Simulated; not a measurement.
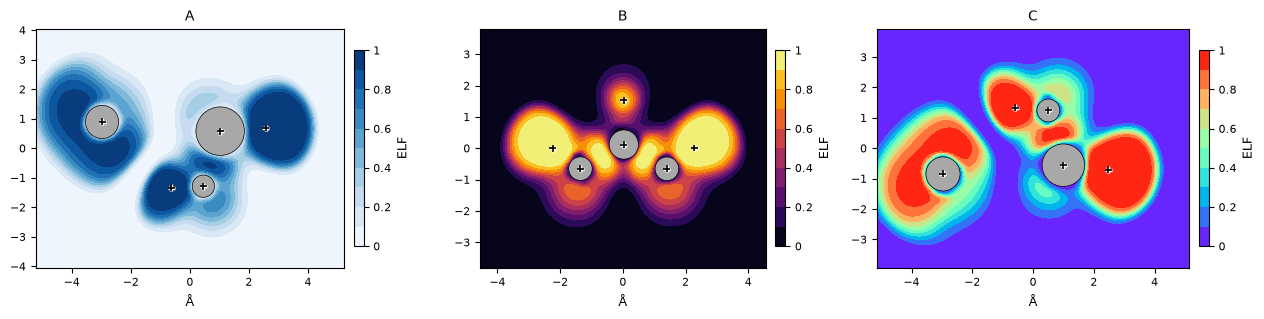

The electron localisation function of 3 systems, each on a plane through atoms (crosses mark nuclei in the plane; grey discs cover the cores).

All numbers below come from RKS PBE0-D4/def2-TZVPP.

System 1: CH$_{6}$Si···H$_{2}$S, the plane of atoms H4, Si1 and C5. The reactant side of a reaction path; geometry: PBE0-D4/def2-TZVP.

```yaml
atoms:
  - { symbol: Si, position_ang: [-0.9383, 0.6279, -0.4113] }
  - { symbol: H, position_ang: [0.1699, 1.3653, -1.0798] }
  - { symbol: H, position_ang: [-1.1479, -0.6470, -1.1525] }
  - { symbol: H, position_ang: [-2.1759, 1.4435, -0.5485] }
  - { symbol: C, position_ang: [-0.5409, 0.3030, 1.3840] }
  - { symbol: H, position_ang: [2.3427, -0.3262, -1.3236] }
  - { symbol: S, position_ang: [2.3802, -1.5311, -0.7344] }
  - { symbol: H, position_ang: [-1.3556, -0.2386, 1.8697] }
  - { symbol: H, position_ang: [0.3689, -0.2957, 1.4640] }
  - { symbol: H, position_ang: [-0.3871, 1.2405, 1.9231] }
  - { symbol: H, position_ang: [1.2841, -1.9416, -1.3906] }
```

System 2: C$_{2}$H$_{9}$BO, the plane of atoms C3, B1 and C4. A transition-state structure; geometry: PBE0-D4/def2-TZVP.

```xyz
13

B    -0.1285   -0.0232   -0.1955
H    -0.8263    0.5098   -1.2382
C     1.0298    0.9843    0.1899
C    -1.1657   -0.5379    0.8754
H    -0.3308   -0.3328   -1.5636
O     0.3902   -1.2379   -1.1057
H     0.6345    1.8932    0.6517
H     1.6895    0.5175    0.9310
H     1.6517    1.2983   -0.6551
H    -1.7148    0.2877    1.3374
H    -0.6320   -1.0580    1.6789
H    -1.8971   -1.2376    0.4636
H     1.2994   -1.0635   -1.3698
```

System 3: CH$_{6}$Ge···H$_{2}$S, the plane of atoms Ge1, C5 and H11. The product side of a reaction path; geometry: PBE0-D4/def2-TZVP.

```xyz
11

Ge   -1.0202    0.1246    0.6891
S     2.5411   -1.4519   -0.2823
H    -1.1061   -1.3885    0.4088
H    -2.3818    0.5873    1.2398
C    -0.5533    1.1020   -0.9318
H     2.3804   -0.9186    0.9384
H     0.0404    0.3461    1.7851
H     1.4870   -2.2662   -0.1202
H    -1.3070    0.9373   -1.7026
H    -0.4935    2.1710   -0.7243
H     0.4132    0.7567   -1.2999
```

**Which map belongs to which system?**

Panel A is system 3, CH$_{6}$Ge···H$_{2}$S: the plane holds Ge, S, H and C. Ge1···S2 (4.01 Å): the ELF dips to about 0 between them; a non-bonded, intermolecular contact. Panel B is system 2, C$_{2}$H$_{9}$BO: the plane holds B, C and H. C–B (1.58 Å): the ELF peaks at about 1 between the atoms, as expected for a covalent bond. Panel C is system 1, CH$_{6}$Si···H$_{2}$S: the plane holds Si, H, C and S. Si1···S7 (3.97 Å): the ELF dips to about 0 between them (a weak contact between the two molecules).

Run times: 3 timed runs behind this (PBE0-D4/def2-TZVPP; inputs of 11 to 13 atoms) took 1.9 to 2.2 s of wall time each, on 4 threads of Arm Neoverse V1 or Arm Neoverse V2. Launch command: `dft run in.yaml --threads 4 --pin off --events-out ev --progress --plain --max-ram 9574MiB`. The hosts were shared, so the times are rough. The program was a development build.
